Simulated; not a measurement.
# Pulling apart: apex to apex contact, between Al (111) faces with adatoms, part 3 of 6

Wanted: the geometry, energy and conductance at each step of a pull.

DFT PBE, plane waves, PAW; relaxation of a junction, electrodes held but for their tips (the session's first sound run).

So far, conductance of the junction (G₀): step 3 (transmission between the leads, displacement 0 Å) 1.19.

### 5. The open system, displacement 0.35 Å

This step: DFT PBE, plane waves, PAW; transmission of a junction between electrodes.

The transmission is computed for this geometry in the same way.

Contents of input.yaml:

```yaml
crystal:
  lattice:
    - [8.570134188, 0.0, 0.0]
    - [4.285067094, 7.4219539206, 0.0]
    - [0.0, 0.0, 16.5894614693]
  atoms:
    - { symbol: Al, position: [0.8333333333, 0.8333333333, 0.0] }
    - { symbol: Al, position: [0.833333333, 0.166666667, 0.0] }
    - { symbol: Al, position: [0.833333333, 0.5, 0.0] }
    - { symbol: Al, position: [0.166666667, 0.833333333, 0.0] }
    - { symbol: Al, position: [0.1666666667, 0.1666666667, 0.0] }
    - { symbol: Al, position: [0.166666667, 0.5, 0.0] }
    - { symbol: Al, position: [0.5, 0.833333333, 0.0] }
    - { symbol: Al, position: [0.5, 0.166666667, 0.0] }
    - { symbol: Al, position: [0.5, 0.5, 0.0] }
    - { symbol: Al, position: [0.9444444443, 0.9444444443, 0.140601013] }
    - { symbol: Al, position: [0.944444444, 0.277777778, 0.140601013] }
    - { symbol: Al, position: [0.9444444443, 0.6111111113, 0.140601013] }
    - { symbol: Al, position: [0.277777778, 0.944444444, 0.140601013] }
    - { symbol: Al, position: [0.277777778, 0.277777778, 0.140601013] }
    - { symbol: Al, position: [0.277777778, 0.611111111, 0.140601013] }
    - { symbol: Al, position: [0.6111111113, 0.9444444443, 0.140601013] }
    - { symbol: Al, position: [0.611111111, 0.277777778, 0.140601013] }
    - { symbol: Al, position: [0.611111111, 0.611111111, 0.140601013] }
    - { symbol: Al, position: [0.0555555557, 0.0555555557, 0.281202026] }
    - { symbol: Al, position: [0.0555555557, 0.3888888887, 0.281202026] }
    - { symbol: Al, position: [0.055555556, 0.722222222, 0.281202026] }
    - { symbol: Al, position: [0.3888888887, 0.0555555557, 0.281202026] }
    - { symbol: Al, position: [0.388888889, 0.388888889, 0.281202026] }
    - { symbol: Al, position: [0.388888889, 0.722222222, 0.281202026] }
    - { symbol: Al, position: [0.722222222, 0.055555556, 0.281202026] }
    - { symbol: Al, position: [0.722222222, 0.388888889, 0.281202026] }
    - { symbol: Al, position: [0.722222222, 0.722222222, 0.281202026] }
    - { symbol: Al, position: [0.5, 0.5, 0.4177240512] }
    - { symbol: Al, position: [0.5, 0.5, 0.5822759488] }
    - { symbol: Al, position: [0.277777778, 0.277777778, 0.718797974] }
    - { symbol: Al, position: [0.277777778, 0.611111111, 0.718797974] }
    - { symbol: Al, position: [0.277777778, 0.944444444, 0.718797974] }
    - { symbol: Al, position: [0.611111111, 0.277777778, 0.718797974] }
    - { symbol: Al, position: [0.611111111, 0.611111111, 0.718797974] }
    - { symbol: Al, position: [0.6111111113, 0.9444444443, 0.718797974] }
    - { symbol: Al, position: [0.944444444, 0.277777778, 0.718797974] }
    - { symbol: Al, position: [0.9444444443, 0.6111111113, 0.718797974] }
    - { symbol: Al, position: [0.9444444443, 0.9444444443, 0.718797974] }
    - { symbol: Al, position: [0.388888889, 0.388888889, 0.859398987] }
    - { symbol: Al, position: [0.388888889, 0.722222222, 0.859398987] }
    - { symbol: Al, position: [0.3888888887, 0.0555555557, 0.859398987] }
    - { symbol: Al, position: [0.722222222, 0.388888889, 0.859398987] }
    - { symbol: Al, position: [0.722222222, 0.722222222, 0.859398987] }
    - { symbol: Al, position: [0.722222222, 0.055555556, 0.859398987] }
    - { symbol: Al, position: [0.0555555557, 0.3888888887, 0.859398987] }
    - { symbol: Al, position: [0.055555556, 0.722222222, 0.859398987] }
    - { symbol: Al, position: [0.0555555557, 0.0555555557, 0.859398987] }
kpoints:
  mp_grid: { grid: [4, 4, 1] }
scf:
  occupations: { method: fermi_dirac, width: 0.1 }
hamiltonian:
  xc: pbe
output:
  transmission: { leads: [[38, 8]], e_range: [-0.5, 0.5], de: 0.035, kmesh: [4, 4] }
  write_potential: true
  write_density: true
  volumetric_format: npy
```

On the command line:

```console
> dft run input.yaml --threads 16 --pin off --max-ram 61440MiB --backend cuda --events-out ev --progress --plain --runs-dir out --max-vram 78GiB
```

Numbers of over 12 decimals in the logs are rounded to 6 here.

What it wrote:

```text
[...]
GPU FFT provider: cuFFT
GPU libraries: cuBLAS 13.8.1, cuFFT 12.4.0, cuSOLVER 12.3.2
[...]
Crystal: 47 atoms, lattice volume = 1055.208 Å³
Basis set: ecut = 420 eV, 20593 PW (Γ)
Bands: 118, of which v1, the nominal top of the filled ones, is band 71 counted from 1 (70 counted from 0)
Symmetry: 12 space group operations
[...]
k-points: 4 of 16
[...]
GPU buffer pool allocated for 432000 grid points (all kernels)
[...]
SCF iter   1: F=—  HF=-25255.426349 eV  |F-HF|=—  |Δ(HF+E_count)|=         —  Δρ=2.19e-3  dr2=4.99e-1  ethr=1.77e-3  ⟨swp⟩=10.0  Hψ=2874  notcnv=0  defer=7
[...]
SCF iter   7: F=-25255.383976 eV  HF=-25255.383976 eV  |F-HF|=7.06e-10  |Δ(HF+E_count)|=   7.50e-8  Δρ=5.09e-7  dr2=6.20e-9  ethr=7.09e-11  ⟨swp⟩=22.2  Hψ=1949  notcnv=0
SCF 1 converged in 7 iterations: F = -25255.383976 eV  dr2 = 6.20e-9
[...]
transmission: 15 of 84 steps passed
transmission: 21 of 84 steps passed
[...]
transmission: 84 of 84 steps passed
[...]
SCF converged after 7 iterations
Free energy (F): -25255.383976 eV
[...]
Internal energy: -25254.704008 eV  (E = F + TS)
E sigma→0 (E₀):  -25255.043992 eV
Entropy (-TS):   -0.679968 eV (-14.467 meV/atom)
Fermi energy:    4.811869 eV
[...]
--- Band table (eV) ---
  k-point 0: bands = [... 67 lower, 4.3089, 4.4430, 4.5425, 4.6629, 4.6629, 4.8920, 4.8920, 4.8982, ... 43 higher]
  k-point 1: bands = [... 67 lower, 4.3822, 4.4451, 4.6016, 4.8398, 4.8653, 4.9047, 4.9718, 4.9828, ... 43 higher]
  k-point 2: bands = [... 67 lower, 4.4303, 4.8124, 4.8983, 4.9535, 5.0385, 5.0991, 5.2415, 5.5016, ... 43 higher]
  k-point 3: bands = [... 67 lower, 4.5415, 4.6889, 4.7309, 4.9129, 4.9429, 5.0443, 5.2989, 5.3052, ... 43 higher]
--- Transmission ---
  basis      : 559 plane waves across, 21 finite elements along
  points     : 4, standing for a mesh of 4 x 4
  on the GPU : 4 of these points
[...]
filled         : 23.3 meV over the level at which it is neutral
    channels       : 1.206250e1 a spin
[...]
junction   : crystal 0 to crystal 0, 0.47 to 14.73 Å
    transmission   : 1.220314e0 a spin
[...]
resistance     : 6.2901e-3 Ω µm² beyond half of each lead's own
```

Wall time 41 s (1 × NVIDIA GB200 with 16 threads of Arm Neoverse V2, shared host); peak memory 4.7 GiB; 5.3 min of CPU time.

Numbers from this step:

- energy at zero smearing: -25255.0440 eV
- transmission at the energy nearest the Fermi level, one spin: 1.220
- step of the lead's Hamiltonian: 39.1 meV
- conductance of the junction: 1.177 G₀

The transmission, one spin by energy, zero at the Fermi level:

```csv
energy (eV),"transmission, one spin"
-0.500,1.09
-0.430,0.891
-0.395,0.960
-0.325,1.06
-0.255,1.15
-0.220,1.19
-0.150,1.28
-0.115,1.48
-0.080,1.43
-0.045,1.10
-0.010,1.22
0.025,1.17
0.060,1.27
0.130,1.40
0.200,1.51
0.235,1.54
0.305,1.71
0.375,1.46
0.410,1.39
0.480,1.41
```

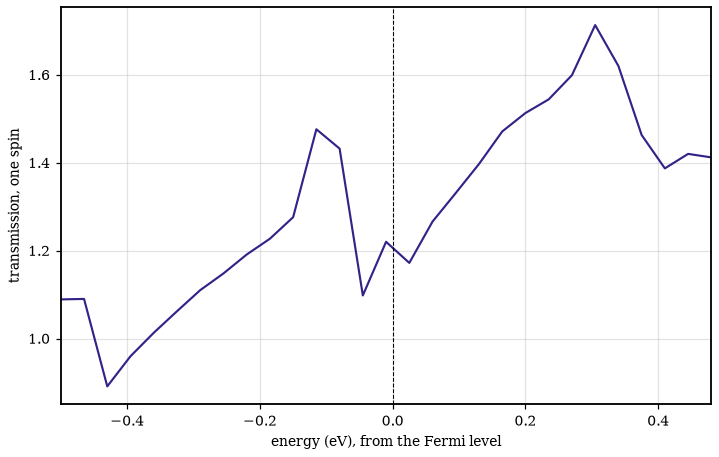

Transmission, one spin, plotted against energy.

The conductance is 1.18 G₀. The conductance is 0.99 times that of the last run that gave one. The lead's Hamiltonian steps by 39.1 meV, which the program calls too much for a lead. The largest term of the program's error estimate is over 1000 %, from the steps of its leads' Hamiltonians or their offsets.

### 6. Relaxing the junction, displacement 0.7 Å

This step: DFT PBE, plane waves, PAW; relaxation of a junction, electrodes held but for their tips.

The electrodes are moved to a displacement of 0.7 Å, starting from the last relaxed geometry, with the added length put in thirds behind each tip atom and into one gap between the tips; the free atoms then relax.

The cell differs from the one that the last finished run ended in (c 16.589 → 16.939 Å).

Contents of input.yaml:

```yaml
crystal:
  lattice:
    - [8.570134188, 0.0, 0.0]
    - [4.285067094, 7.4219539206, 0.0]
    - [0.0, 0.0, 16.9394614693]
  atoms:
    - { symbol: Al, position: [0.833333333, 0.833333333, 0.0] }
    - { symbol: Al, position: [0.833333333, 0.166666667, 0.0] }
    - { symbol: Al, position: [0.833333333, 0.5, 0.0] }
    - { symbol: Al, position: [0.166666667, 0.833333333, 0.0] }
    - { symbol: Al, position: [0.166666667, 0.166666667, 0.0] }
    - { symbol: Al, position: [0.166666667, 0.5, 0.0] }
    - { symbol: Al, position: [0.5, 0.833333333, 0.0] }
    - { symbol: Al, position: [0.5, 0.166666667, 0.0] }
    - { symbol: Al, position: [0.5, 0.5, 0.0] }
    - { symbol: Al, position: [0.944444444, 0.944444444, 0.137695941] }
    - { symbol: Al, position: [0.944444444, 0.277777778, 0.137695941] }
    - { symbol: Al, position: [0.944444444, 0.611111111, 0.137695941] }
    - { symbol: Al, position: [0.277777778, 0.944444444, 0.137695941] }
    - { symbol: Al, position: [0.277777778, 0.277777778, 0.137695941] }
    - { symbol: Al, position: [0.277777778, 0.611111111, 0.137695941] }
    - { symbol: Al, position: [0.611111111, 0.944444444, 0.137695941] }
    - { symbol: Al, position: [0.611111111, 0.277777778, 0.137695941] }
    - { symbol: Al, position: [0.611111111, 0.611111111, 0.137695941] }
    - { symbol: Al, position: [0.055555556, 0.055555556, 0.275391882] }
    - { symbol: Al, position: [0.055555556, 0.388888889, 0.275391882] }
    - { symbol: Al, position: [0.055555556, 0.722222222, 0.275391882] }
    - { symbol: Al, position: [0.388888889, 0.055555556, 0.275391882] }
    - { symbol: Al, position: [0.388888889, 0.388888889, 0.275391882] }
    - { symbol: Al, position: [0.388888889, 0.722222222, 0.275391882] }
    - { symbol: Al, position: [0.722222222, 0.055555556, 0.275391882] }
    - { symbol: Al, position: [0.722222222, 0.388888889, 0.275391882] }
    - { symbol: Al, position: [0.722222222, 0.722222222, 0.275391882] }
    - { symbol: Al, position: [0.5, 0.5, 0.415980386] }
    - { symbol: Al, position: [0.5, 0.5, 0.584019614] }
    - { symbol: Al, position: [0.277777778, 0.277777778, 0.724608118] }
    - { symbol: Al, position: [0.277777778, 0.611111111, 0.724608118] }
    - { symbol: Al, position: [0.277777778, 0.944444444, 0.724608118] }
    - { symbol: Al, position: [0.611111111, 0.277777778, 0.724608118] }
    - { symbol: Al, position: [0.611111111, 0.611111111, 0.724608118] }
    - { symbol: Al, position: [0.611111111, 0.944444444, 0.724608118] }
    - { symbol: Al, position: [0.944444444, 0.277777778, 0.724608118] }
    - { symbol: Al, position: [0.944444444, 0.611111111, 0.724608118] }
    - { symbol: Al, position: [0.944444444, 0.944444444, 0.724608118] }
    - { symbol: Al, position: [0.388888889, 0.388888889, 0.862304059] }
    - { symbol: Al, position: [0.388888889, 0.722222222, 0.862304059] }
    - { symbol: Al, position: [0.388888889, 0.055555556, 0.862304059] }
    - { symbol: Al, position: [0.722222222, 0.388888889, 0.862304059] }
    - { symbol: Al, position: [0.722222222, 0.722222222, 0.862304059] }
    - { symbol: Al, position: [0.722222222, 0.055555556, 0.862304059] }
    - { symbol: Al, position: [0.055555556, 0.388888889, 0.862304059] }
    - { symbol: Al, position: [0.055555556, 0.722222222, 0.862304059] }
    - { symbol: Al, position: [0.055555556, 0.055555556, 0.862304059] }
kpoints:
  mp_grid: { grid: [2, 2, 1] }
scf:
  occupations: { method: fermi_dirac, width: 0.1 }
hamiltonian:
  xc: pbe
relax:
  constraints:
    - { sites: [0, 1, 2, 3, 4, 5, 6, 7, 8, 9, 10, 11, 12, 13, 14, 15, 16, 17, 18, 19, 20, 21, 22, 23, 24, 25, 26, 29, 30, 31, 32, 33, 34, 35, 36, 37, 38, 39, 40, 41, 42, 43, 44, 45, 46] }
  f_tol: 0.05
  max_steps: 45
```

What it wrote:

```text
[...]
GPU FFT provider: cuFFT
GPU libraries: cuBLAS 13.8.1, cuFFT 12.4.0, cuSOLVER 12.3.2
[...]
Crystal: 47 atoms, lattice volume = 1077.471 Å³
Basis set: ecut = 420 eV, 21099 PW (Γ), exchange–correlation on 120×120×240 points (8 copies of the dense FFT grid, shifted against one another)
Bands: 118, of which v1, the nominal top of the filled ones, is band 71 counted from 1 (70 counted from 0)
[...]
- { symbol: Al, position: [0.166667, 0.166667, 0.0] }
    - { symbol: Al, position: [0.166667, 0.500000, 0.0] }
    - { symbol: Al, position: [0.500000, 0.833333, 0.0] }
    - { symbol: Al, position: [0.500000, 0.166667, 0.0] }
[...]
- { symbol: Al, position: [0.722222222, 0.055555556, 0.862304059] }
    - { symbol: Al, position: [0.055556, 0.388889, 0.862304059] }
    - { symbol: Al, position: [0.055556, 0.722222, 0.862304059] }
    - { symbol: Al, position: [0.055556, 0.055556, 0.862304059] }
[key lines of the parts left out:]
SCF converged after 5 iterations
Free energy (F): -25256.185823 eV
Fermi energy:    4.691949 eV
```

Wall time 1.4 s (1 × NVIDIA GB200 with 16 threads); peak memory 1.2 GiB; 3 s of CPU time.

Relaxation path:

```csv
step,energy less that of the first step (eV),largest force component (eV/Å)
1,0.0000,0.1531
2,-0.0039,0.0479
```

The run keeps the 12 symmetry operations that it works with, so distortions that break them were not tested.

The atoms that moved most (Å):

```csv
atom,dx,dy,dz,length
Al28,0.000,0.000,-0.019,0.019
Al29,0.000,0.000,0.019,0.019
```

The largest force component on a free atom ends at 0.048 eV/Å, under the limit of 0.05. The apex atoms end 2.89 Å apart.

### 7. Transmission between the leads, displacement 0.7 Å

This step: DFT PBE, plane waves, PAW; transmission of a junction between electrodes.

The transmission is computed for this geometry in the same way.

Contents of input.yaml:

```yaml
crystal:
  lattice:
    - [8.570134188, 0.0, 0.0]
    - [4.285067094, 7.4219539206, 0.0]
    - [0.0, 0.0, 16.9394614693]
  atoms:
    - { symbol: Al, position: [0.8333333333, 0.8333333333, 0.0] }
    - { symbol: Al, position: [0.833333333, 0.166666667, 0.0] }
    - { symbol: Al, position: [0.833333333, 0.5, 0.0] }
    - { symbol: Al, position: [0.166666667, 0.833333333, 0.0] }
    - { symbol: Al, position: [0.1666666667, 0.1666666667, 0.0] }
    - { symbol: Al, position: [0.166666667, 0.5, 0.0] }
    - { symbol: Al, position: [0.5, 0.833333333, 0.0] }
    - { symbol: Al, position: [0.5, 0.166666667, 0.0] }
    - { symbol: Al, position: [0.5, 0.5, 0.0] }
    - { symbol: Al, position: [0.9444444443, 0.9444444443, 0.137695941] }
    - { symbol: Al, position: [0.944444444, 0.277777778, 0.137695941] }
    - { symbol: Al, position: [0.9444444443, 0.6111111113, 0.137695941] }
    - { symbol: Al, position: [0.277777778, 0.944444444, 0.137695941] }
    - { symbol: Al, position: [0.277777778, 0.277777778, 0.137695941] }
    - { symbol: Al, position: [0.277777778, 0.611111111, 0.137695941] }
    - { symbol: Al, position: [0.6111111113, 0.9444444443, 0.137695941] }
    - { symbol: Al, position: [0.611111111, 0.277777778, 0.137695941] }
    - { symbol: Al, position: [0.611111111, 0.611111111, 0.137695941] }
    - { symbol: Al, position: [0.0555555557, 0.0555555557, 0.275391882] }
    - { symbol: Al, position: [0.0555555557, 0.3888888887, 0.275391882] }
    - { symbol: Al, position: [0.055555556, 0.722222222, 0.275391882] }
    - { symbol: Al, position: [0.3888888887, 0.0555555557, 0.275391882] }
    - { symbol: Al, position: [0.388888889, 0.388888889, 0.275391882] }
    - { symbol: Al, position: [0.388888889, 0.722222222, 0.275391882] }
    - { symbol: Al, position: [0.722222222, 0.055555556, 0.275391882] }
    - { symbol: Al, position: [0.722222222, 0.388888889, 0.275391882] }
    - { symbol: Al, position: [0.722222222, 0.722222222, 0.275391882] }
    - { symbol: Al, position: [0.5, 0.5, 0.4148423224] }
    - { symbol: Al, position: [0.5, 0.5, 0.5851576776] }
    - { symbol: Al, position: [0.277777778, 0.277777778, 0.724608118] }
    - { symbol: Al, position: [0.277777778, 0.611111111, 0.724608118] }
    - { symbol: Al, position: [0.277777778, 0.944444444, 0.724608118] }
    - { symbol: Al, position: [0.611111111, 0.277777778, 0.724608118] }
    - { symbol: Al, position: [0.611111111, 0.611111111, 0.724608118] }
    - { symbol: Al, position: [0.6111111113, 0.9444444443, 0.724608118] }
    - { symbol: Al, position: [0.944444444, 0.277777778, 0.724608118] }
    - { symbol: Al, position: [0.9444444443, 0.6111111113, 0.724608118] }
    - { symbol: Al, position: [0.9444444443, 0.9444444443, 0.724608118] }
    - { symbol: Al, position: [0.388888889, 0.388888889, 0.862304059] }
    - { symbol: Al, position: [0.388888889, 0.722222222, 0.862304059] }
    - { symbol: Al, position: [0.3888888887, 0.0555555557, 0.862304059] }
    - { symbol: Al, position: [0.722222222, 0.388888889, 0.862304059] }
    - { symbol: Al, position: [0.722222222, 0.722222222, 0.862304059] }
    - { symbol: Al, position: [0.722222222, 0.055555556, 0.862304059] }
    - { symbol: Al, position: [0.0555555557, 0.3888888887, 0.862304059] }
    - { symbol: Al, position: [0.055555556, 0.722222222, 0.862304059] }
    - { symbol: Al, position: [0.0555555557, 0.0555555557, 0.862304059] }
kpoints:
  mp_grid: { grid: [4, 4, 1] }
scf:
  occupations: { method: fermi_dirac, width: 0.1 }
hamiltonian:
  xc: pbe
output:
  transmission: { leads: [[38, 8]], e_range: [-0.5, 0.5], de: 0.035, kmesh: [4, 4] }
  write_potential: true
  write_density: true
  volumetric_format: npy
```

What it wrote:

```text
[...]
GPU FFT provider: cuFFT
GPU libraries: cuBLAS 13.8.1, cuFFT 12.4.0, cuSOLVER 12.3.2
[...]
Crystal: 47 atoms, lattice volume = 1077.471 Å³
Basis set: ecut = 420 eV, 21099 PW (Γ)
Bands: 118, of which v1, the nominal top of the filled ones, is band 71 counted from 1 (70 counted from 0)
Symmetry: 12 space group operations
[...]
k-points: 4 of 16
[...]
--- Transmission ---
  basis      : 559 plane waves across, 21 finite elements along
  points     : 4, standing for a mesh of 4 x 4
  on the GPU : 4 of these points
[...]
filled         : 15.5 meV over the level at which it is neutral
    channels       : 1.206250e1 a spin
[...]
junction   : crystal 0 to crystal 0, 0.47 to 15.08 Å
    transmission   : 1.045124e0 a spin
[...]
resistance     : 6.4919e-3 Ω µm² beyond half of each lead's own
[key lines of the parts left out:]
SCF converged after 7 iterations
Free energy (F): -25255.169722 eV
Fermi energy:    4.628654 eV
```

Run time: 45 s. Hardware: 1 × NVIDIA GB200 with 16 threads; peak memory 4.8 GiB; 6.3 min of CPU time.

The transmission, one spin by energy, zero at the Fermi level:

```csv
energy (eV),"transmission, one spin"
-0.500,1.09
-0.465,1.12
-0.430,0.894
-0.360,1.06
-0.290,1.12
-0.185,1.19
-0.115,1.34
-0.080,1.46
-0.045,1.11
-0.010,1.04
0.025,1.14
0.095,1.30
0.165,1.37
0.270,1.51
0.340,1.60
0.410,1.34
0.445,1.40
0.480,1.36
```

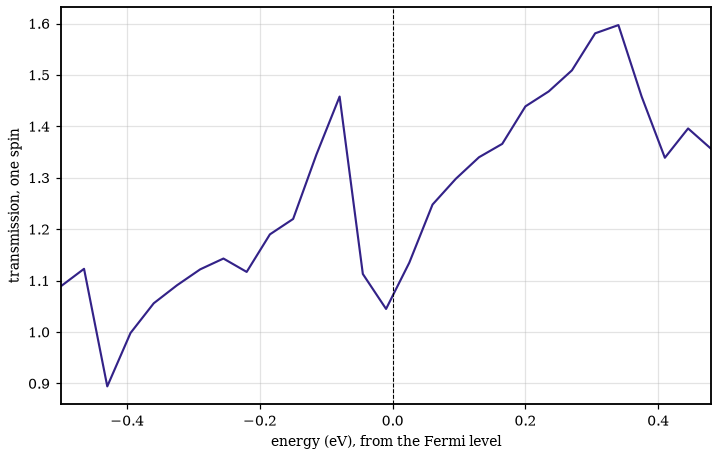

Transmission, one spin against energy.

The conductance is 1.14 G₀. The conductance is 0.97 times that of the last run that gave one. The lead's Hamiltonian steps by 22.7 meV, which the program lets pass, though it counts in the error estimate. The largest term of the program's error estimate is 59 %, from the k-mesh.

(Continued in part 4 of 6.)

[Logs are printed without paths, hosts, clocks, repeated set-up lines and the standing remarks that a program may print on its own settings, such as how far it seeks lower states.]

[Hosts, paths, dates, database ids (printed as entryN), source tags and the programs' standing remarks are cut or masked in the printed files.]
